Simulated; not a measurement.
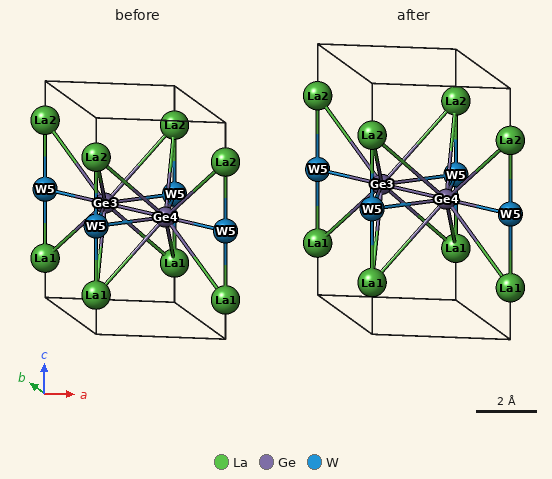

The structure of a crystal of La$_{2}$Ge$_{2}$W (a generated structure, set up in P6/mmm) (coarse preliminary run) before (left) and after (right) a relaxation, at one scale.

A ball-and-stick model of the cell of the calculation, seen from a free direction.

Method: DFT PBE, scalar-relativistic, plane waves, PAW.

Input file:
```yaml
crystal:
  lattice:
    - [4.35183416, 0.0, 0.0]
    - [-2.17591708, 3.76879893, 0.0]
    - [0.0, 0.0, 7.59418537]
  atoms:
    - { symbol: La, position: [0.0, 0.0, 0.18146602] }
    - { symbol: La, position: [0.0, 0.0, 0.81853398] }
    - { symbol: Ge, position: [0.33333333, 0.66666667, 0.5] }
    - { symbol: Ge, position: [0.66666667, 0.33333333, 0.5] }
    - { symbol: W, position: [0.0, 0.0, 0.5] }
basis:
  ecutwfc: 420
kpoints:
  mp_grid: { grid: [6, 6, 2] }
hamiltonian:
  xc: pbe
scf:
  occupations: { method: gaussian, width: 0.1 }
  lower_state_search: "off"
output:
  forces: true
  stress: true
  eigenvalues: true
relax:
  adjacent_minimum: "off"
  f_tol: 0.04
  max_steps: 70
  cell: { stress_tol: 0.4 }
```

Command:
```bash
dft run input.yaml --threads 1 --pin off --max-ram 2560MiB --backend cpu --events-out ev --progress --plain --runs-dir out
```

### What changed between the two?

Over 6 accepted moves (8 points after the start) the energy falls by 459 meV per atom. The largest force component goes from 0.31 to 0.0039 eV/Å. Pressure: 21.52 GPa at the start and 0.07 GPa at the end. The SCF was repeated twice at an unchanged geometry on a basis and grid sized afresh for the cell, which shifted the energy by 6.9 meV per atom at most. The largest moves relative to the cell, 0.22 Å, are those of La1 and La2. La2 goes along −c. Ge and W stay in place. The volume changes by +32.4 %, with a = b 4.352 → 4.650 Å (+6.8 %), c 7.594 → 8.805 Å (+15.9 %). Some distances before and after: La1–La2 2.756 → 3.634 Å, La1–Ge3 3.488 → 3.727 Å, Ge3–W5 2.513 → 2.684 Å, Ge3–Ge4 2.513 → 2.684 Å. The space group stays P6/mmm (No. 191).

Limits of the set-up: the k-point mesh is coarse for a cell with partly filled bands.

Run time: the PBE cell relaxation behind this (5 atoms in its input) took 39 s (wall time) on one thread of Intel Xeon 6975P-C (Granite Rapids), with a peak memory of 0.54 GiB. The host was shared, so the time is rough. The program was a development build.
